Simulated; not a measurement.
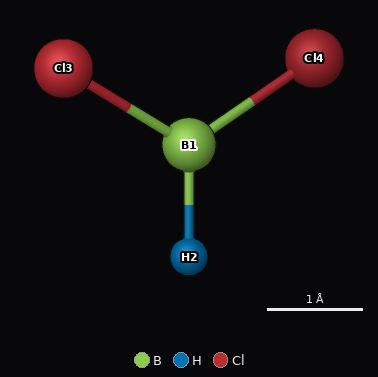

Figure 1. The structure as given in the input (ball-and-stick view, seen at a tilt; atoms are numbered from 1 in the order of the input). Bond lengths as drawn: B–Cl 1.74 Å and B–H 1.18 Å.

**BHCl$_{2}$: molecular dynamics (part 1 of 2)**

BHCl$_{2}$, computed with RKS CAM-B3LYP/6-31G*.

It belongs to a series of runs on one base structure; here: dynamics from the start. Figures and captions count atoms from 1; the log counts them from 0 in places.

### Input
```yaml
crystal:
  periodic: [false, false, false]
  atoms:
    - { symbol: B, position_ang: [0.0, 0.0, -0.034871] }
    - { symbol: H, position_ang: [0.0, 0.0, 1.148869] }
    - { symbol: Cl, position_ang: [1.515887, 0.0, -0.891999] }
    - { symbol: Cl, position_ang: [-1.515887, 0.0, -0.891999] }
basis:
  gaussian: { orbitals: "6-31G*" }
hamiltonian:
  xc: cam_b3lyp
md:
  timestep: 0.25
  n_steps: 150
  ensemble: nvt_langevin
  temperature: 400.0
  initial_velocities: maxwell_boltzmann
  seed: 512528
  friction: 0.005
```

Run on 1 thread of Intel Xeon (Granite Rapids), 32 GiB of memory available, shared host.

Launched with:
```bash
dft run input.yaml --threads 1 --pin off --max-ram 2048MiB --backend cpu --events-out ev --progress --plain --runs-dir out
```

### The program's output
```
Engine: dft, x86_64-unknown-linux-gnu
Functional definition: CAM-B3LYP
  parameter alpha = 0.19
  parameter beta = 0.46
  parameter omega = 0.33/bohr
  parameter ac = 0.81
  exchange = (1 - alpha - beta)*b88_x + beta*b88_x_sr(omega) + alpha*exact_x + beta*exact_x_lr(omega)
  correlation = (1 - ac)*vwn5_c + ac*lyp_c
577 factors; integrals over basis functions are off by at most 4.9e-4 eV
172 factors; integrals over basis functions are off by at most 2.3e-6 eV
mean field evaluation 1: about -25738.6661 eV, gradient 1.1e1 eV
mean field evaluation 2: about -25738.8296 eV, gradient 1.0e1 eV
mean field evaluation 4: about -25739.0813 eV, gradient 3.6e-1 eV
mean field evaluation 8: about -25739.0915 eV, gradient 1.7e-3 eV
mean field -25739.09153727 eV, -945.8941674118 hartree, gradient 3.8e-5 eV, S^2 0.000000; 0 other end points of the search recorded, 0 dependent functions left out
the calculation of the forces begins
reference -25739.09162689 eV, -945.8941707051 hartree; 20, 20 occupied and 35, 35 virtual orbitals, 577 factors
md step     0: t =     0.00 fs  T =   300.0 K  F+E_penalty+E_count = -25739.09153727 eV  E_kin = 0.155112 eV  (24 SCF iters)
these checks for a lower state are left out or cut short: starts, cluster_reference, orbital_swaps, neighbouring_geometries, increment
577 factors; integrals over basis functions are off by at most 4.8e-4 eV
172 factors; integrals over basis functions are off by at most 2.3e-6 eV
mean field evaluation 16: about -25739.0907 eV, gradient 2.1e-1 eV
mean field -25739.09092608 eV, -945.8941449510 hartree, gradient 1.5e-5 eV, S^2 0.000000; 0 other end points of the search recorded, 0 dependent functions left out
the calculation of the forces begins
reference -25739.09101565 eV, -945.8941482425 hartree; 20, 20 occupied and 35, 35 virtual orbitals, 577 factors
md step     1: t =     0.25 fs  T =   304.8 K  F+E_penalty+E_count = -25739.09092608 eV  E_kin = 0.157571 eV  (23 SCF iters)
[... from here on the SCF iterations and repeated set-up lines of each step are left out, up to the last step ...]
md step     2: t =     0.50 fs  T =   299.2 K  F+E_penalty+E_count = -25739.08933764 eV  E_kin = 0.154705 eV  (22 SCF iters)
md step     3: t =     0.75 fs  T =   282.5 K  F+E_penalty+E_count = -25739.08696885 eV  E_kin = 0.146070 eV  (22 SCF iters)
md step     4: t =     1.00 fs  T =   258.9 K  F+E_penalty+E_count = -25739.08395364 eV  E_kin = 0.133884 eV  (23 SCF iters)
md step     5: t =     1.25 fs  T =   254.3 K  F+E_penalty+E_count = -25739.08036565 eV  E_kin = 0.131490 eV  (22 SCF iters)
md step     6: t =     1.50 fs  T =   252.1 K  F+E_penalty+E_count = -25739.07635614 eV  E_kin = 0.130351 eV  (23 SCF iters)
md step     7: t =     1.75 fs  T =   254.8 K  F+E_penalty+E_count = -25739.07217997 eV  E_kin = 0.131743 eV  (22 SCF iters)
md step     8: t =     2.00 fs  T =   243.6 K  F+E_penalty+E_count = -25739.06791908 eV  E_kin = 0.125935 eV  (22 SCF iters)
md step     9: t =     2.25 fs  T =   257.0 K  F+E_penalty+E_count = -25739.06386738 eV  E_kin = 0.132888 eV  (22 SCF iters)
md step    10: t =     2.50 fs  T =   255.4 K  F+E_penalty+E_count = -25739.06014810 eV  E_kin = 0.132048 eV  (22 SCF iters)
md step    11: t =     2.75 fs  T =   248.4 K  F+E_penalty+E_count = -25739.05668731 eV  E_kin = 0.128439 eV  (23 SCF iters)
md step    12: t =     3.00 fs  T =   250.2 K  F+E_penalty+E_count = -25739.05357269 eV  E_kin = 0.129356 eV  (24 SCF iters)
md step    13: t =     3.25 fs  T =   242.0 K  F+E_penalty+E_count = -25739.05089010 eV  E_kin = 0.125126 eV  (22 SCF iters)
md step    14: t =     3.50 fs  T =   227.9 K  F+E_penalty+E_count = -25739.04870167 eV  E_kin = 0.117844 eV  (24 SCF iters)
md step    15: t =     3.75 fs  T =   215.8 K  F+E_penalty+E_count = -25739.04696998 eV  E_kin = 0.111596 eV  (24 SCF iters)
md step    16: t =     4.00 fs  T =   210.9 K  F+E_penalty+E_count = -25739.04572762 eV  E_kin = 0.109042 eV  (24 SCF iters)
md step    17: t =     4.25 fs  T =   202.3 K  F+E_penalty+E_count = -25739.04482009 eV  E_kin = 0.104600 eV  (24 SCF iters)
md step    18: t =     4.50 fs  T =   192.9 K  F+E_penalty+E_count = -25739.04389032 eV  E_kin = 0.099754 eV  (24 SCF iters)
md step    19: t =     4.75 fs  T =   192.1 K  F+E_penalty+E_count = -25739.04286691 eV  E_kin = 0.099317 eV  (24 SCF iters)
md step    20: t =     5.00 fs  T =   182.6 K  F+E_penalty+E_count = -25739.04162505 eV  E_kin = 0.094425 eV  (25 SCF iters)
md step    21: t =     5.25 fs  T =   180.7 K  F+E_penalty+E_count = -25739.04007299 eV  E_kin = 0.093426 eV  (24 SCF iters)
md step    22: t =     5.50 fs  T =   171.5 K  F+E_penalty+E_count = -25739.03817615 eV  E_kin = 0.088670 eV  (24 SCF iters)
md step    23: t =     5.75 fs  T =   158.7 K  F+E_penalty+E_count = -25739.03584087 eV  E_kin = 0.082064 eV  (24 SCF iters)
md step    24: t =     6.00 fs  T =   158.6 K  F+E_penalty+E_count = -25739.03308656 eV  E_kin = 0.081988 eV  (23 SCF iters)
md step    25: t =     6.25 fs  T =   151.6 K  F+E_penalty+E_count = -25739.02989246 eV  E_kin = 0.078408 eV  (24 SCF iters)
md step    26: t =     6.50 fs  T =   143.6 K  F+E_penalty+E_count = -25739.02632927 eV  E_kin = 0.074269 eV  (24 SCF iters)
md step    27: t =     6.75 fs  T =   135.4 K  F+E_penalty+E_count = -25739.02266262 eV  E_kin = 0.070015 eV  (23 SCF iters)
md step    28: t =     7.00 fs  T =   124.7 K  F+E_penalty+E_count = -25739.01912099 eV  E_kin = 0.064487 eV  (23 SCF iters)
md step    29: t =     7.25 fs  T =   115.3 K  F+E_penalty+E_count = -25739.01594147 eV  E_kin = 0.059611 eV  (23 SCF iters)
md step    30: t =     7.50 fs  T =   111.7 K  F+E_penalty+E_count = -25739.01326369 eV  E_kin = 0.057758 eV  (19 SCF iters)
md step    31: t =     7.75 fs  T =    98.9 K  F+E_penalty+E_count = -25739.01105310 eV  E_kin = 0.051120 eV  (19 SCF iters)
md step    32: t =     8.00 fs  T =    91.0 K  F+E_penalty+E_count = -25739.00918182 eV  E_kin = 0.047035 eV  (19 SCF iters)
md step    33: t =     8.25 fs  T =    86.2 K  F+E_penalty+E_count = -25739.00793075 eV  E_kin = 0.044571 eV  (19 SCF iters)
md step    34: t =     8.50 fs  T =    87.3 K  F+E_penalty+E_count = -25739.00768636 eV  E_kin = 0.045130 eV  (19 SCF iters)
md step    35: t =     8.75 fs  T =    86.5 K  F+E_penalty+E_count = -25739.00842050 eV  E_kin = 0.044720 eV  (20 SCF iters)
md step    36: t =     9.00 fs  T =    76.6 K  F+E_penalty+E_count = -25739.00998059 eV  E_kin = 0.039616 eV  (20 SCF iters)
md step    37: t =     9.25 fs  T =    78.0 K  F+E_penalty+E_count = -25739.01204855 eV  E_kin = 0.040339 eV  (20 SCF iters)
md step    38: t =     9.50 fs  T =    85.2 K  F+E_penalty+E_count = -25739.01466193 eV  E_kin = 0.044070 eV  (20 SCF iters)
md step    39: t =     9.75 fs  T =    90.9 K  F+E_penalty+E_count = -25739.01793806 eV  E_kin = 0.046977 eV  (23 SCF iters)
md step    40: t =    10.00 fs  T =    96.5 K  F+E_penalty+E_count = -25739.02153681 eV  E_kin = 0.049888 eV  (24 SCF iters)
md step    41: t =    10.25 fs  T =   114.1 K  F+E_penalty+E_count = -25739.02560345 eV  E_kin = 0.058981 eV  (24 SCF iters)
md step    42: t =    10.50 fs  T =   123.6 K  F+E_penalty+E_count = -25739.03023357 eV  E_kin = 0.063911 eV  (23 SCF iters)
md step    43: t =    10.75 fs  T =   124.6 K  F+E_penalty+E_count = -25739.03504249 eV  E_kin = 0.064405 eV  (25 SCF iters)
md step    44: t =    11.00 fs  T =   142.2 K  F+E_penalty+E_count = -25739.03988083 eV  E_kin = 0.073540 eV  (23 SCF iters)
md step    45: t =    11.25 fs  T =   159.6 K  F+E_penalty+E_count = -25739.04462764 eV  E_kin = 0.082540 eV  (23 SCF iters)
md step    46: t =    11.50 fs  T =   187.9 K  F+E_penalty+E_count = -25739.04916130 eV  E_kin = 0.097155 eV  (24 SCF iters)
md step    47: t =    11.75 fs  T =   191.2 K  F+E_penalty+E_count = -25739.05324795 eV  E_kin = 0.098870 eV  (23 SCF iters)
md step    48: t =    12.00 fs  T =   187.2 K  F+E_penalty+E_count = -25739.05654046 eV  E_kin = 0.096787 eV  (24 SCF iters)
md step    49: t =    12.25 fs  T =   196.0 K  F+E_penalty+E_count = -25739.05897815 eV  E_kin = 0.101326 eV  (22 SCF iters)
md step    50: t =    12.50 fs  T =   185.9 K  F+E_penalty+E_count = -25739.06058992 eV  E_kin = 0.096114 eV  (22 SCF iters)
md step    51: t =    12.75 fs  T =   186.1 K  F+E_penalty+E_count = -25739.06146236 eV  E_kin = 0.096196 eV  (24 SCF iters)
md step    52: t =    13.00 fs  T =   190.2 K  F+E_penalty+E_count = -25739.06185440 eV  E_kin = 0.098345 eV  (24 SCF iters)
md step    53: t =    13.25 fs  T =   193.3 K  F+E_penalty+E_count = -25739.06169789 eV  E_kin = 0.099946 eV  (23 SCF iters)
md step    54: t =    13.50 fs  T =   193.3 K  F+E_penalty+E_count = -25739.06114582 eV  E_kin = 0.099938 eV  (24 SCF iters)
md step    55: t =    13.75 fs  T =   191.3 K  F+E_penalty+E_count = -25739.06031909 eV  E_kin = 0.098887 eV  (24 SCF iters)
md step    56: t =    14.00 fs  T =   190.6 K  F+E_penalty+E_count = -25739.05914685 eV  E_kin = 0.098569 eV  (24 SCF iters)
md step    57: t =    14.25 fs  T =   198.1 K  F+E_penalty+E_count = -25739.05789558 eV  E_kin = 0.102433 eV  (22 SCF iters)
md step    58: t =    14.50 fs  T =   192.8 K  F+E_penalty+E_count = -25739.05672986 eV  E_kin = 0.099676 eV  (22 SCF iters)
md step    59: t =    14.75 fs  T =   191.3 K  F+E_penalty+E_count = -25739.05587937 eV  E_kin = 0.098917 eV  (23 SCF iters)
md step    60: t =    15.00 fs  T =   196.1 K  F+E_penalty+E_count = -25739.05552134 eV  E_kin = 0.101387 eV  (22 SCF iters)
md step    61: t =    15.25 fs  T =   201.5 K  F+E_penalty+E_count = -25739.05552747 eV  E_kin = 0.104158 eV  (23 SCF iters)
md step    62: t =    15.50 fs  T =   216.6 K  F+E_penalty+E_count = -25739.05568274 eV  E_kin = 0.111987 eV  (22 SCF iters)
md step    63: t =    15.75 fs  T =   204.1 K  F+E_penalty+E_count = -25739.05590931 eV  E_kin = 0.105530 eV  (24 SCF iters)
md step    64: t =    16.00 fs  T =   216.1 K  F+E_penalty+E_count = -25739.05628712 eV  E_kin = 0.111732 eV  (23 SCF iters)
md step    65: t =    16.25 fs  T =   214.8 K  F+E_penalty+E_count = -25739.05669652 eV  E_kin = 0.111056 eV  (24 SCF iters)
md step    66: t =    16.50 fs  T =   208.0 K  F+E_penalty+E_count = -25739.05686797 eV  E_kin = 0.107560 eV  (24 SCF iters)
md step    67: t =    16.75 fs  T =   213.0 K  F+E_penalty+E_count = -25739.05678195 eV  E_kin = 0.110131 eV  (24 SCF iters)
md step    68: t =    17.00 fs  T =   222.3 K  F+E_penalty+E_count = -25739.05627364 eV  E_kin = 0.114955 eV  (23 SCF iters)
md step    69: t =    17.25 fs  T =   220.6 K  F+E_penalty+E_count = -25739.05530022 eV  E_kin = 0.114079 eV  (22 SCF iters)
md step    70: t =    17.50 fs  T =   221.9 K  F+E_penalty+E_count = -25739.05382332 eV  E_kin = 0.114731 eV  (23 SCF iters)
md step    71: t =    17.75 fs  T =   226.7 K  F+E_penalty+E_count = -25739.05170526 eV  E_kin = 0.117190 eV  (23 SCF iters)
md step    72: t =    18.00 fs  T =   227.4 K  F+E_penalty+E_count = -25739.04889618 eV  E_kin = 0.117586 eV  (22 SCF iters)
md step    73: t =    18.25 fs  T =   221.0 K  F+E_penalty+E_count = -25739.04545394 eV  E_kin = 0.114287 eV  (22 SCF iters)
md step    74: t =    18.50 fs  T =   213.5 K  F+E_penalty+E_count = -25739.04135346 eV  E_kin = 0.110383 eV  (22 SCF iters)
md step    75: t =    18.75 fs  T =   220.0 K  F+E_penalty+E_count = -25739.03650503 eV  E_kin = 0.113731 eV  (23 SCF iters)
md step    76: t =    19.00 fs  T =   207.4 K  F+E_penalty+E_count = -25739.03112840 eV  E_kin = 0.107254 eV  (24 SCF iters)
md step    77: t =    19.25 fs  T =   197.4 K  F+E_penalty+E_count = -25739.02554134 eV  E_kin = 0.102049 eV  (24 SCF iters)
md step    78: t =    19.50 fs  T =   186.2 K  F+E_penalty+E_count = -25739.01983002 eV  E_kin = 0.096278 eV  (23 SCF iters)
md step    79: t =    19.75 fs  T =   190.6 K  F+E_penalty+E_count = -25739.01427303 eV  E_kin = 0.098528 eV  (24 SCF iters)
md step    80: t =    20.00 fs  T =   176.3 K  F+E_penalty+E_count = -25739.00914770 eV  E_kin = 0.091166 eV  (24 SCF iters)
md step    81: t =    20.25 fs  T =   180.4 K  F+E_penalty+E_count = -25739.00471045 eV  E_kin = 0.093286 eV  (24 SCF iters)
md step    82: t =    20.50 fs  T =   168.5 K  F+E_penalty+E_count = -25739.00113088 eV  E_kin = 0.087113 eV  (24 SCF iters)
md step    83: t =    20.75 fs  T =   167.9 K  F+E_penalty+E_count = -25738.99849916 eV  E_kin = 0.086812 eV  (20 SCF iters)
md step    84: t =    21.00 fs  T =   159.2 K  F+E_penalty+E_count = -25738.99713360 eV  E_kin = 0.082325 eV  (20 SCF iters)
md step    85: t =    21.25 fs  T =   167.5 K  F+E_penalty+E_count = -25738.99719184 eV  E_kin = 0.086579 eV  (20 SCF iters)
md step    86: t =    21.50 fs  T =   168.7 K  F+E_penalty+E_count = -25738.99879414 eV  E_kin = 0.087247 eV  (20 SCF iters)
md step    87: t =    21.75 fs  T =   173.7 K  F+E_penalty+E_count = -25739.00164600 eV  E_kin = 0.089792 eV  (25 SCF iters)
md step    88: t =    22.00 fs  T =   204.2 K  F+E_penalty+E_count = -25739.00536322 eV  E_kin = 0.105595 eV  (21 SCF iters)
md step    89: t =    22.25 fs  T =   191.7 K  F+E_penalty+E_count = -25739.00965169 eV  E_kin = 0.099137 eV  (21 SCF iters)
md step    90: t =    22.50 fs  T =   203.4 K  F+E_penalty+E_count = -25739.01434902 eV  E_kin = 0.105177 eV  (21 SCF iters)
md step    91: t =    22.75 fs  T =   228.8 K  F+E_penalty+E_count = -25739.01957853 eV  E_kin = 0.118284 eV  (22 SCF iters)
md step    92: t =    23.00 fs  T =   235.9 K  F+E_penalty+E_count = -25739.02511103 eV  E_kin = 0.121954 eV  (23 SCF iters)
md step    93: t =    23.25 fs  T =   264.7 K  F+E_penalty+E_count = -25739.03059625 eV  E_kin = 0.136857 eV  (24 SCF iters)
md step    94: t =    23.50 fs  T =   279.2 K  F+E_penalty+E_count = -25739.03573228 eV  E_kin = 0.144370 eV  (24 SCF iters)
md step    95: t =    23.75 fs  T =   300.3 K  F+E_penalty+E_count = -25739.04035028 eV  E_kin = 0.155278 eV  (22 SCF iters)
md step    96: t =    24.00 fs  T =   317.0 K  F+E_penalty+E_count = -25739.04434298 eV  E_kin = 0.163892 eV  (23 SCF iters)
md step    97: t =    24.25 fs  T =   333.4 K  F+E_penalty+E_count = -25739.04748078 eV  E_kin = 0.172385 eV  (22 SCF iters)
md step    98: t =    24.50 fs  T =   336.1 K  F+E_penalty+E_count = -25739.04961147 eV  E_kin = 0.173789 eV  (22 SCF iters)
md step    99: t =    24.75 fs  T =   342.8 K  F+E_penalty+E_count = -25739.05083016 eV  E_kin = 0.177255 eV  (22 SCF iters)
md step   100: t =    25.00 fs  T =   354.1 K  F+E_penalty+E_count = -25739.05126932 eV  E_kin = 0.183088 eV  (22 SCF iters)
md step   101: t =    25.25 fs  T =   361.4 K  F+E_penalty+E_count = -25739.05084077 eV  E_kin = 0.186867 eV  (23 SCF iters)
md step   102: t =    25.50 fs  T =   349.8 K  F+E_penalty+E_count = -25739.04957642 eV  E_kin = 0.180859 eV  (22 SCF iters)
md step   103: t =    25.75 fs  T =   351.8 K  F+E_penalty+E_count = -25739.04782276 eV  E_kin = 0.181887 eV  (22 SCF iters)
md step   104: t =    26.00 fs  T =   340.0 K  F+E_penalty+E_count = -25739.04592803 eV  E_kin = 0.175793 eV  (24 SCF iters)
md step   105: t =    26.25 fs  T =   335.6 K  F+E_penalty+E_count = -25739.04412584 eV  E_kin = 0.173532 eV  (23 SCF iters)
md step   106: t =    26.50 fs  T =   328.3 K  F+E_penalty+E_count = -25739.04292278 eV  E_kin = 0.169726 eV  (23 SCF iters)
md step   107: t =    26.75 fs  T =   336.2 K  F+E_penalty+E_count = -25739.04312268 eV  E_kin = 0.173849 eV  (24 SCF iters)
md step   108: t =    27.00 fs  T =   345.2 K  F+E_penalty+E_count = -25739.04475364 eV  E_kin = 0.178468 eV  (22 SCF iters)
md step   109: t =    27.25 fs  T =   351.0 K  F+E_penalty+E_count = -25739.04756548 eV  E_kin = 0.181491 eV  (22 SCF iters)
md step   110: t =    27.50 fs  T =   368.7 K  F+E_penalty+E_count = -25739.05122799 eV  E_kin = 0.190635 eV  (25 SCF iters)
md step   111: t =    27.75 fs  T =   384.7 K  F+E_penalty+E_count = -25739.05531982 eV  E_kin = 0.198896 eV  (23 SCF iters)
md step   112: t =    28.00 fs  T =   395.4 K  F+E_penalty+E_count = -25739.05941716 eV  E_kin = 0.204437 eV  (22 SCF iters)
md step   113: t =    28.25 fs  T =   419.9 K  F+E_penalty+E_count = -25739.06321705 eV  E_kin = 0.217121 eV  (22 SCF iters)
md step   114: t =    28.50 fs  T =   424.8 K  F+E_penalty+E_count = -25739.06625899 eV  E_kin = 0.219618 eV  (22 SCF iters)
md step   115: t =    28.75 fs  T =   414.1 K  F+E_penalty+E_count = -25739.06827790 eV  E_kin = 0.214081 eV  (22 SCF iters)
md step   116: t =    29.00 fs  T =   405.0 K  F+E_penalty+E_count = -25739.06904657 eV  E_kin = 0.209380 eV  (22 SCF iters)
md step   117: t =    29.25 fs  T =   388.5 K  F+E_penalty+E_count = -25739.06843147 eV  E_kin = 0.200871 eV  (22 SCF iters)
md step   118: t =    29.50 fs  T =   373.3 K  F+E_penalty+E_count = -25739.06653564 eV  E_kin = 0.193019 eV  (22 SCF iters)
md step   119: t =    29.75 fs  T =   373.4 K  F+E_penalty+E_count = -25739.06340982 eV  E_kin = 0.193038 eV  (22 SCF iters)
md step   120: t =    30.00 fs  T =   370.1 K  F+E_penalty+E_count = -25739.05897731 eV  E_kin = 0.191355 eV  (23 SCF iters)
md step   121: t =    30.25 fs  T =   353.4 K  F+E_penalty+E_count = -25739.05335963 eV  E_kin = 0.182726 eV  (22 SCF iters)
md step   122: t =    30.50 fs  T =   315.1 K  F+E_penalty+E_count = -25739.04702646 eV  E_kin = 0.162944 eV  (22 SCF iters)
md step   123: t =    30.75 fs  T =   300.3 K  F+E_penalty+E_count = -25739.04028971 eV  E_kin = 0.155261 eV  (22 SCF iters)
md step   124: t =    31.00 fs  T =   287.8 K  F+E_penalty+E_count = -25739.03311372 eV  E_kin = 0.148795 eV  (22 SCF iters)
md step   125: t =    31.25 fs  T =   274.2 K  F+E_penalty+E_count = -25739.02570474 eV  E_kin = 0.141792 eV  (24 SCF iters)
```

Cost: the CAM-B3LYP/6-31G* dynamics run behind this (4 atoms in its input) needed 2.2 min of wall time on one thread of Intel Xeon 6975P-C (Granite Rapids). The machine was shared with other jobs. The program was a development build.
